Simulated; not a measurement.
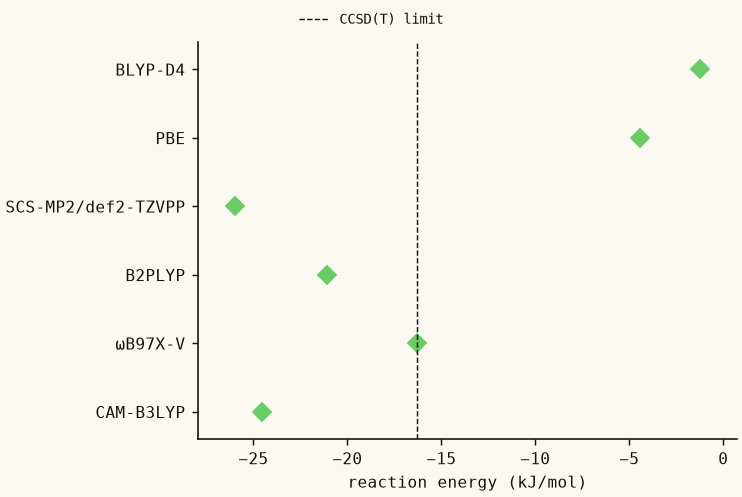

Electronic reaction energy of GaSiH₂OF₃ ([OH][GaH][Si](F)(F)F) + H₂ ([H][H]) → SiHF₃ (F[SiH](F)F) + GaH₃O ([OH][GaH2]) (SMILES in brackets) at several levels (functionals in def2-TZVPP unless a basis is named), isolated molecules at PBE0-D4 triple-zeta geometries, minima by their frequencies, no zero-point or thermal terms. The line is frozen-core CCSD(T) at the basis limit (MP2 extrapolated from triple and quadruple zeta, plus CCSD(T) less MP2 in a smaller set). B2PLYP holds a correlation term that converges slowly with the basis, so part of the distance to the limit is basis error. No dispersion term is added to PBE, B2PLYP and CAM-B3LYP. The distance of SCS-MP2/def2-TZVPP to the limit includes basis error. The limit lies 4.2 kJ/mol from CCSD(T)/def2-TZVPP, so the line itself is uncertain by a part of that.

> What do zero-point energy and temperature add?

Zero-point change 11.0 kJ/mol; at 298.15 K and 1 bar the CCSD(T) limit plus thermal terms gives an enthalpy of reaction of −12.7 and a free energy of −17.6 kJ/mol (harmonic PBE0-D4 modes, ideal gas).

> Give the values.

```csv
level,kJ/mol,less CCSD(T) limit
BLYP-D4,−1.2,15.0
PBE,−4.4,11.9
SCS-MP2/def2-TZVPP,−26.0,−9.7
B2PLYP,−21.1,−4.8
ωB97X-V,−16.3,0.0
CAM-B3LYP,−24.5,−8.2
CCSD(T) limit,−16.3,0.0
```

Caveats: no scalar relativity up to krypton; outer-core shells are correlated without core-valence functions, which makes the correlated values less sure.
